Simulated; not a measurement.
CH6ClFGe

```
atom    x (Å)    y (Å)    z (Å)
  Ge  -0.5021   0.3976  -0.4692
   F   1.3740   1.1663  -1.0098
   H  -0.5651   0.2171  -2.0010
   H  -1.6379   1.3400  -0.0627
   C  -0.2671  -1.3058   0.4072
   H   1.4803   1.4922  -0.0289
  Cl   0.7529   1.5764   1.4769
   H  -0.5357  -1.2314   1.4585
   H  -0.8800  -2.0552  -0.0983
   H   0.7809  -1.5973   0.3275
```

A transition-state structure; geometry: PBE0-D4/def2-TZVP.

The calculation used RKS PBE0-D4/def2-TZVPP.

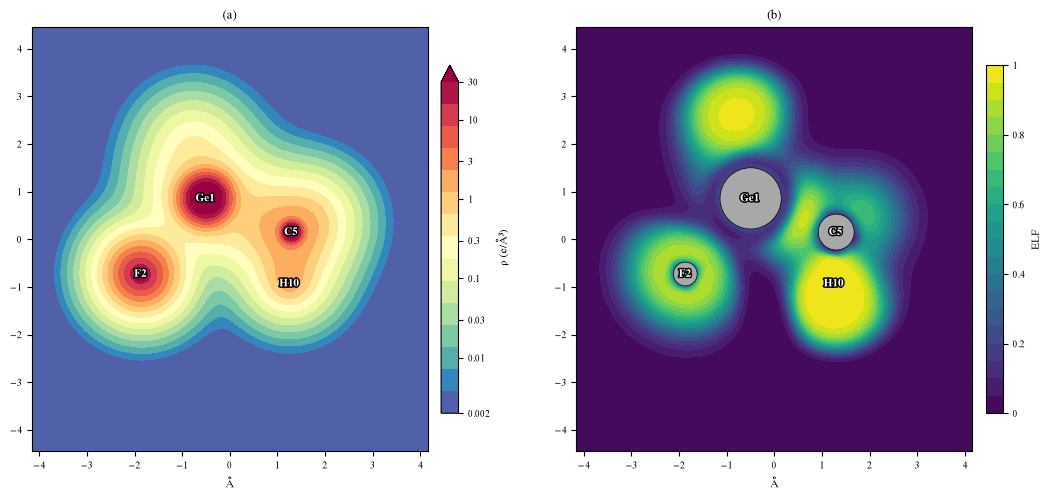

Figure 1. (a) total electron density; (b) electron localisation function on the plane of atoms F2, Ge1 and C5. Grey discs cover the atomic cores in the ELF map.

**Describe what can be read from this map.**

- The plane passes through Ge, F, C and H nuclei.
- C–Ge (1.93 Å): ρ at the midpoint is about 0.92 e/Å³; the ELF peaks at about 0.90 in the valence shell of C, 0.7 Å from its nucleus, and is about 0.70 at the midpoint.
- Ge–F (2.10 Å): the density is about 0.41 e/Å³ at the midpoint; the ELF is about 0.20 at the midpoint.
- C–H (1.09 Å): the density is about 2 e/Å³ at the midpoint; the ELF climbs to about 1 towards the hydrogen, as it does in any bond to H: an ordinary covalent bond to hydrogen.
- The ELF also peaks beside F2, away from the bonds: lone-pair regions.

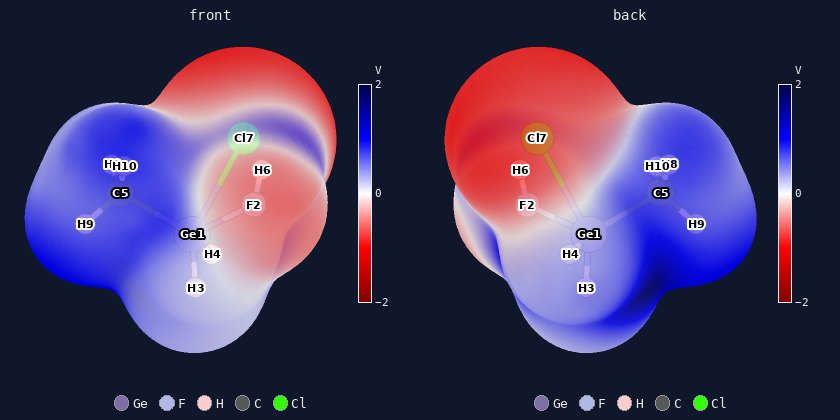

Figure 2. The electrostatic potential painted on the density surface at 0.001 e/bohr³, seen from the front and from behind; the colour scale runs from red (negative) to blue (positive).

**Which sites attract a positive test charge, and which a negative one?**

A positive charge is drawn to the negative regions and a negative charge to the positive ones. The most negative region (about −0.9 V) lies over Cl7, the most positive (about +1.7 V) over Ge1.

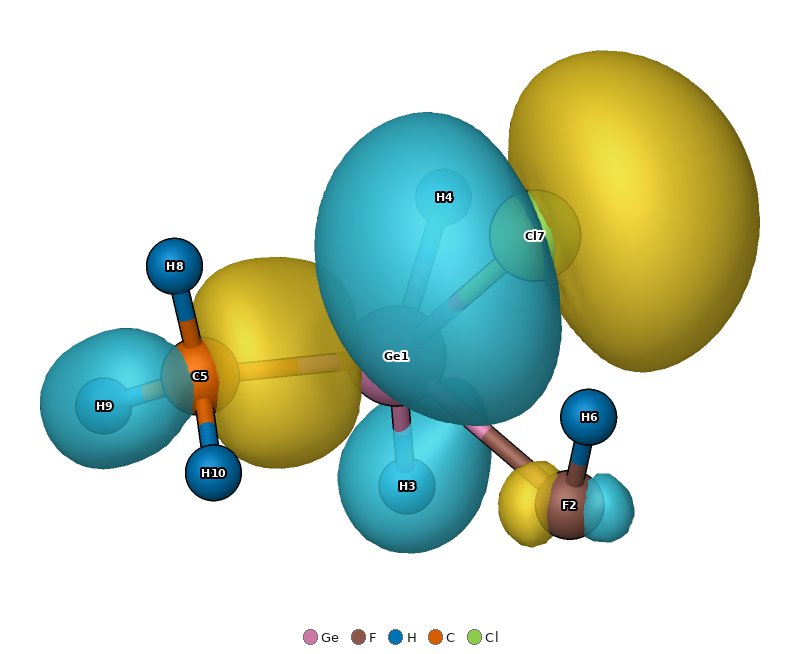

Figure 3. The HOMO−1 at ±0.08 Å⁻³ᐟ² (yellow and cyan are the two phases), seen from one side.

**What is the character of this orbital?**

It lies mainly on Cl7 (about 80 %); largely a lone pair of Cl7. Its energy is −8.37 eV.

Time and hardware: the PBE0-D4/def2-TZVPP run behind this (10 atoms in its input) took 1.1 s on 8 threads of Intel Xeon 6975P-C. The command was `dft run in.yaml --threads 8 --pin off --events-out ev --progress --plain --max-ram 19148MiB`. The host was shared with other jobs. The program was a development build.
